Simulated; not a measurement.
Geometry relaxation, with input and output: C$_{4}$H$_{12}$Si (part 3 of 3)

Continued. System: C$_{4}$H$_{12}$Si. Method: RKS PBE0-D4/def2-TZVP. The geometry is a transition state displaced along its imaginary mode. The reaction was set up to form Si1–C6 and C2–C7 and to break Si1–C2 (atoms counted from 1 in the order of the input); sticks are drawn by distance alone.

Geometry of the input (Å):
```
Si -0.4500  -1.2012  1.1907
C  0.7681  0.9032  0.8813
H  1.0214  -1.4250  1.4609
H  -1.0474  -2.0456  2.2320
H  -1.4262  -0.0383  1.1807
C  -0.3170  -1.3324  -0.6071
C  0.4063  0.0558  -0.5969
C  -0.3677  1.0847  -1.4165
H  0.5771  0.6950  1.9782
H  0.2599  1.8553  0.7540
H  1.8616  0.9687  0.8652
H  -1.2765  -1.3409  -1.1552
H  0.2920  -2.1689  -0.9759
H  1.4373  -0.0783  -0.9860
H  0.1551  2.0424  -1.3933
H  -0.5459  0.8182  -2.4647
H  -1.3479  1.2072  -0.9477
```

**Trajectory as extended XYZ, continued**
```
17
Properties=species:S:1:pos:R:3:forces:R:3 step=17 energy=-12214.95257
Si   -1.0661   -1.2446    1.2489   -0.0121  -0.0117   0.0006
C     1.3447    0.9006    0.4372    0.0093   0.0056   0.0037
H    -0.2955   -1.0121    2.5013   -0.0084   0.0056  -0.0090
H    -1.6488   -2.6138    1.3215    0.0057   0.0217   0.0017
H    -2.1898   -0.2672    1.2150    0.0152  -0.0187   0.0007
C     0.0333   -1.1436   -0.2774   -0.0029  -0.0071   0.0189
C     0.5718    0.2310   -0.6894   -0.0043  -0.0070   0.0035
C    -0.5343    1.1381   -1.2083    0.0010   0.0090  -0.0031
H     2.1474    0.2587    0.8103   -0.0094   0.0038  -0.0028
H     0.6901    1.1355    1.2831    0.0018   0.0013  -0.0111
H     1.7925    1.8388    0.1000    0.0019  -0.0039   0.0032
H    -0.5283   -1.5839   -1.1092   -0.0050  -0.0021  -0.0065
H     0.8705   -1.8270   -0.0891    0.0014  -0.0053  -0.0027
H     1.2733    0.0634   -1.5170   -0.0004   0.0094  -0.0017
H    -0.1243    2.0871   -1.5634   -0.0051   0.0000  -0.0001
H    -1.0731    0.6736   -2.0386    0.0044   0.0025   0.0051
H    -1.2633    1.3653   -0.4251    0.0068  -0.0032  -0.0005
17
Properties=species:S:1:pos:R:3:forces:R:3 step=18 energy=-12214.95300
Si   -1.0830   -1.2464    1.2382   -0.0281   0.0179   0.0392
C     1.3636    0.8948    0.4294   -0.0007  -0.0048   0.0058
H    -0.3435   -0.9417    2.4971   -0.0350  -0.0149  -0.0477
H    -1.6093   -2.6375    1.3393    0.0165   0.0384   0.0048
H    -2.2492   -0.3196    1.1573    0.0480  -0.0400   0.0026
C     0.0342   -1.1431   -0.2744   -0.0010  -0.0215   0.0034
C     0.5728    0.2309   -0.6886    0.0009   0.0131  -0.0025
C    -0.5355    1.1460   -1.1903   -0.0070  -0.0048   0.0004
H     2.1694    0.2491    0.7890   -0.0076   0.0029  -0.0017
H     0.7217    1.1289    1.2849    0.0036   0.0010  -0.0106
H     1.8100    1.8325    0.0887    0.0015  -0.0036  -0.0008
H    -0.5194   -1.5887   -1.1096    0.0062   0.0049   0.0050
H     0.8715   -1.8244   -0.0763   -0.0080   0.0099  -0.0070
H     1.2633    0.0637   -1.5257   -0.0076   0.0035   0.0040
H    -0.1243    2.0899   -1.5576   -0.0052  -0.0049   0.0036
H    -1.0950    0.6826   -2.0079    0.0097   0.0088   0.0136
H    -1.2473    1.3829   -0.3936    0.0137  -0.0060  -0.0122
17
Properties=species:S:1:pos:R:3:forces:R:3 step=19 energy=-12214.95333
Si   -1.0845   -1.2462    1.2370   -0.0192   0.0017   0.0251
C     1.3656    0.8940    0.4283    0.0000  -0.0048   0.0066
H    -0.3514   -0.9338    2.4959   -0.0150  -0.0015  -0.0275
H    -1.6010   -2.6395    1.3463    0.0081   0.0249  -0.0034
H    -2.2555   -0.3283    1.1504    0.0291  -0.0241  -0.0002
C     0.0339   -1.1430   -0.2748   -0.0008  -0.0114   0.0055
C     0.5727    0.2311   -0.6888    0.0016   0.0083   0.0004
C    -0.5355    1.1471   -1.1881   -0.0047  -0.0027   0.0004
H     2.1684    0.2456    0.7900   -0.0095   0.0052  -0.0032
H     0.7239    1.1327    1.2827    0.0063  -0.0002  -0.0110
H     1.8162    1.8289    0.0856    0.0002  -0.0041   0.0016
H    -0.5191   -1.5884   -1.1104    0.0010   0.0026   0.0022
H     0.8712   -1.8240   -0.0771   -0.0026   0.0046  -0.0024
H     1.2617    0.0642   -1.5271   -0.0039   0.0008   0.0022
H    -0.1246    2.0917   -1.5537   -0.0039  -0.0025   0.0020
H    -1.0957    0.6854   -2.0059    0.0062   0.0059   0.0081
H    -1.2464    1.3823   -0.3904    0.0070  -0.0025  -0.0066
17
Properties=species:S:1:pos:R:3:forces:R:3 step=20 energy=-12214.95365
Si   -1.0900   -1.2462    1.2333   -0.0021  -0.0009  -0.0131
C     1.3731    0.8899    0.4253    0.0001   0.0018  -0.0008
H    -0.3728   -0.8961    2.4892   -0.0026  -0.0038   0.0013
H    -1.5783   -2.6472    1.3584    0.0035   0.0077   0.0059
H    -2.2773   -0.3556    1.1219   -0.0011  -0.0026   0.0023
C     0.0339   -1.1430   -0.2742   -0.0011   0.0004   0.0045
C     0.5723    0.2313   -0.6886    0.0010  -0.0018   0.0048
C    -0.5369    1.1503   -1.1790    0.0031   0.0010   0.0012
H     2.1706    0.2355    0.7873   -0.0042   0.0025  -0.0025
H     0.7349    1.1369    1.2797    0.0046  -0.0006  -0.0045
H     1.8315    1.8196    0.0787   -0.0006  -0.0021   0.0035
H    -0.5165   -1.5895   -1.1108   -0.0039  -0.0021  -0.0025
H     0.8716   -1.8223   -0.0747    0.0055  -0.0030   0.0014
H     1.2559    0.0645   -1.5311    0.0007   0.0008  -0.0011
H    -0.1270    2.0955   -1.5434   -0.0006   0.0023  -0.0008
H    -1.1023    0.6925   -1.9949   -0.0005  -0.0006  -0.0016
H    -1.2428    1.3837   -0.3768   -0.0018   0.0011   0.0022
17
Properties=species:S:1:pos:R:3:forces:R:3 step=21 energy=-12214.95379
Si   -1.0994   -1.2459    1.2264   -0.0055  -0.0039   0.0138
C     1.3836    0.8860    0.4204   -0.0010   0.0002  -0.0037
H    -0.4031   -0.8568    2.4836   -0.0080  -0.0022  -0.0118
H    -1.5527   -2.6567    1.3745    0.0025   0.0129  -0.0013
H    -2.3092   -0.3884    1.0896    0.0136  -0.0086  -0.0008
C     0.0346   -1.1427   -0.2733   -0.0043   0.0054   0.0002
C     0.5725    0.2316   -0.6885    0.0009  -0.0001   0.0024
C    -0.5379    1.1547   -1.1684    0.0024  -0.0005  -0.0005
H     2.1793    0.2270    0.7775    0.0018  -0.0009  -0.0005
H     0.7523    1.1366    1.2785    0.0001  -0.0009   0.0016
H     1.8454    1.8128    0.0710   -0.0009   0.0005   0.0006
H    -0.5113   -1.5921   -1.1114   -0.0008  -0.0019  -0.0030
H     0.8729   -1.8197   -0.0686    0.0013  -0.0020   0.0033
H     1.2495    0.0649   -1.5364    0.0001   0.0013  -0.0008
H    -0.1283    2.0994   -1.5348    0.0003   0.0012  -0.0006
H    -1.1117    0.7000   -1.9802   -0.0012  -0.0008  -0.0011
H    -1.2364    1.3893   -0.3600   -0.0012   0.0004   0.0022
17
Properties=species:S:1:pos:R:3:forces:R:3 step=22 energy=-12214.95385
Si   -1.1042   -1.2458    1.2229   -0.0115   0.0039   0.0100
C     1.3896    0.8836    0.4176   -0.0013  -0.0008  -0.0016
H    -0.4210   -0.8344    2.4802   -0.0062  -0.0039  -0.0122
H    -1.5411   -2.6604    1.3829    0.0036   0.0108  -0.0016
H    -2.3237   -0.4051    1.0692    0.0120  -0.0088   0.0021
C     0.0352   -1.1427   -0.2726    0.0014   0.0009   0.0007
C     0.5726    0.2316   -0.6884   -0.0001   0.0001   0.0010
C    -0.5389    1.1567   -1.1620   -0.0001   0.0006   0.0000
H     2.1861    0.2230    0.7700    0.0014  -0.0001  -0.0009
H     0.7627    1.1341    1.2789    0.0004  -0.0015   0.0011
H     1.8512    1.8102    0.0672   -0.0014   0.0004  -0.0001
H    -0.5075   -1.5944   -1.1117    0.0009  -0.0007   0.0006
H     0.8740   -1.8181   -0.0641    0.0007  -0.0007  -0.0001
H     1.2456    0.0655   -1.5397   -0.0007   0.0000   0.0008
H    -0.1300    2.1013   -1.5293    0.0003   0.0000  -0.0004
H    -1.1174    0.7037   -1.9715   -0.0002  -0.0002   0.0011
H    -1.2332    1.3913   -0.3498    0.0007   0.0000  -0.0006
17
Properties=species:S:1:pos:R:3:forces:R:3 step=23 energy=-12214.95392
Si   -1.1118   -1.2443    1.2175   -0.0049   0.0022   0.0078
C     1.3976    0.8805    0.4139   -0.0011  -0.0014   0.0015
H    -0.4444   -0.8065    2.4743   -0.0078  -0.0045  -0.0099
H    -1.5276   -2.6633    1.3912    0.0007   0.0075   0.0010
H    -2.3429   -0.4249    1.0437    0.0115  -0.0077   0.0020
C     0.0368   -1.1431   -0.2710    0.0006   0.0017  -0.0034
C     0.5729    0.2314   -0.6880    0.0012   0.0002  -0.0023
C    -0.5404    1.1587   -1.1534   -0.0022  -0.0005   0.0009
H     2.1975    0.2194    0.7578   -0.0015   0.0019  -0.0017
H     0.7772    1.1274    1.2810    0.0024  -0.0020  -0.0018
H     1.8558    1.8086    0.0630   -0.0013   0.0000  -0.0001
H    -0.5009   -1.5985   -1.1116    0.0028   0.0010   0.0026
H     0.8763   -1.8160   -0.0567   -0.0034   0.0024   0.0000
H     1.2406    0.0660   -1.5437   -0.0014  -0.0003   0.0026
H    -0.1325    2.1028   -1.5233    0.0000  -0.0013   0.0001
H    -1.1258    0.7071   -1.9587    0.0015   0.0009   0.0039
H    -1.2284    1.3945   -0.3360    0.0028  -0.0001  -0.0035
17
Properties=species:S:1:pos:R:3:forces:R:3 step=24 energy=-12214.95397
Si   -1.1195   -1.2440    1.2120   -0.0080   0.0103   0.0078
C     1.4060    0.8779    0.4098   -0.0005  -0.0025   0.0034
H    -0.4705   -0.7810    2.4695   -0.0050  -0.0071  -0.0115
H    -1.5181   -2.6662    1.3994    0.0046   0.0058  -0.0004
H    -2.3603   -0.4444    1.0178    0.0086  -0.0059   0.0010
C     0.0389   -1.1431   -0.2692    0.0021  -0.0058  -0.0010
C     0.5734    0.2315   -0.6878   -0.0011   0.0030  -0.0002
C    -0.5418    1.1608   -1.1447   -0.0028  -0.0021   0.0009
H     2.2113    0.2176    0.7427   -0.0032   0.0029  -0.0019
H     0.7931    1.1183    1.2839    0.0024  -0.0017  -0.0041
H     1.8580    1.8091    0.0591   -0.0005  -0.0002   0.0001
H    -0.4928   -1.6029   -1.1113    0.0021   0.0014   0.0038
H     0.8791   -1.8128   -0.0481   -0.0028   0.0027  -0.0019
H     1.2355    0.0665   -1.5479   -0.0025  -0.0003   0.0034
H    -0.1347    2.1033   -1.5196   -0.0004  -0.0014   0.0001
H    -1.1357    0.7095   -1.9440    0.0026   0.0019   0.0048
H    -1.2220    1.3997   -0.3216    0.0044  -0.0010  -0.0043
17
Properties=species:S:1:pos:R:3:forces:R:3 step=25 energy=-12214.95399
Si   -1.1255   -1.2424    1.2079   -0.0012  -0.0016   0.0025
C     1.4117    0.8759    0.4071   -0.0006  -0.0024   0.0018
H    -0.4883   -0.7641    2.4655   -0.0059  -0.0007  -0.0092
H    -1.5086   -2.6676    1.4045   -0.0015   0.0066  -0.0001
H    -2.3731   -0.4576    0.9986    0.0088  -0.0064   0.0043
C     0.0400   -1.1431   -0.2678    0.0008  -0.0003   0.0018
C     0.5736    0.2314   -0.6874    0.0002   0.0014  -0.0021
C    -0.5427    1.1622   -1.1384   -0.0008  -0.0022   0.0006
H     2.2204    0.2161    0.7326   -0.0031   0.0023  -0.0014
H     0.8039    1.1121    1.2858    0.0019  -0.0007  -0.0032
H     1.8596    1.8091    0.0565   -0.0003  -0.0004   0.0006
H    -0.4875   -1.6059   -1.1109    0.0003   0.0012   0.0022
H     0.8806   -1.8107   -0.0420   -0.0016   0.0011  -0.0003
H     1.2318    0.0666   -1.5505   -0.0011   0.0012   0.0019
H    -0.1362    2.1031   -1.5178   -0.0006  -0.0002   0.0000
H    -1.1432    0.7107   -1.9327    0.0021   0.0014   0.0030
H    -1.2167    1.4041   -0.3112    0.0026  -0.0003  -0.0025
17
Properties=species:S:1:pos:R:3:forces:R:3 step=26 energy=-12214.95400
Si   -1.1266   -1.2426    1.2067   -0.0026   0.0004   0.0048
C     1.4129    0.8755    0.4066   -0.0001  -0.0011   0.0009
H    -0.4925   -0.7597    2.4638   -0.0029  -0.0020  -0.0052
H    -1.5077   -2.6679    1.4058    0.0008   0.0052  -0.0005
H    -2.3758   -0.4609    0.9955    0.0071  -0.0045   0.0000
C     0.0406   -1.1432   -0.2676   -0.0025  -0.0001   0.0009
C     0.5738    0.2314   -0.6874    0.0006   0.0013  -0.0006
C    -0.5428    1.1625   -1.1370   -0.0005  -0.0017   0.0003
H     2.2225    0.2160    0.7302   -0.0017   0.0012  -0.0006
H     0.8060    1.1103    1.2862    0.0012  -0.0001  -0.0018
H     1.8596    1.8094    0.0563    0.0000  -0.0003   0.0004
H    -0.4860   -1.6065   -1.1108    0.0003   0.0003  -0.0002
H     0.8813   -1.8103   -0.0410   -0.0008   0.0003   0.0005
H     1.2312    0.0669   -1.5510   -0.0003   0.0005   0.0006
H    -0.1365    2.1028   -1.5181   -0.0004   0.0000   0.0001
H    -1.1451    0.7106   -1.9296    0.0010   0.0008   0.0012
H    -1.2149    1.4056   -0.3086    0.0008  -0.0001  -0.0009
17
Properties=species:S:1:pos:R:3:forces:R:3 step=27 energy=-12214.95400
Si   -1.1271   -1.2426    1.2062   -0.0031   0.0012  -0.0001
C     1.4136    0.8752    0.4062    0.0000  -0.0002   0.0000
H    -0.4952   -0.7568    2.4630   -0.0007  -0.0012  -0.0017
H    -1.5067   -2.6679    1.4068    0.0014   0.0019   0.0002
H    -2.3769   -0.4633    0.9922    0.0024  -0.0014   0.0006
C     0.0408   -1.1432   -0.2675   -0.0005  -0.0009   0.0015
C     0.5738    0.2314   -0.6873    0.0003   0.0005   0.0003
C    -0.5429    1.1627   -1.1360   -0.0002  -0.0003   0.0001
H     2.2235    0.2157    0.7289   -0.0004   0.0002  -0.0001
H     0.8074    1.1095    1.2863    0.0004   0.0002  -0.0004
H     1.8600    1.8093    0.0560    0.0001  -0.0002   0.0002
H    -0.4854   -1.6069   -1.1108   -0.0001  -0.0001  -0.0002
H     0.8815   -1.8100   -0.0403    0.0006  -0.0002  -0.0004
H     1.2307    0.0670   -1.5514    0.0000  -0.0001  -0.0001
H    -0.1368    2.1027   -1.5180   -0.0002   0.0001   0.0001
H    -1.1464    0.7108   -1.9276    0.0002   0.0003   0.0001
H    -1.2139    1.4064   -0.3069   -0.0001   0.0000  -0.0002
```

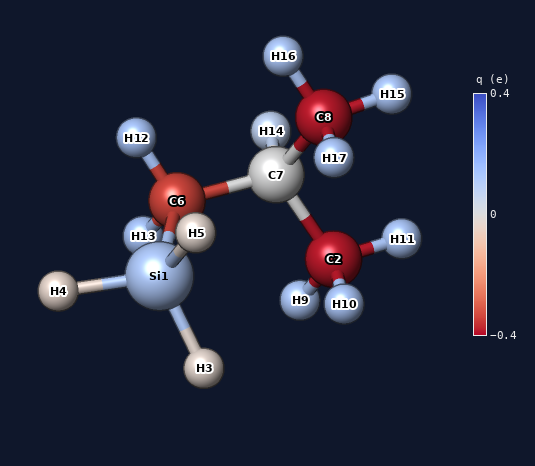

**Figure 1.** Mulliken charges, as the colour of each atom (ball-and-stick view, seen at a tilt; atoms are numbered from 1 in the order of the input). By element: Si +0.12, C −0.38 to 0.00 and H −0.03 to +0.13 e.

Time and hardware: the PBE0-D4/def2-TZVP run behind this (17 atoms in its input) took 73 s on 8 threads of Arm Neoverse V1. Command: `dft run in.yaml --threads 8 --pin off --events-out ev --progress --plain --max-ram 19148MiB`. The host was shared, so the time is rough. The program was a development build.
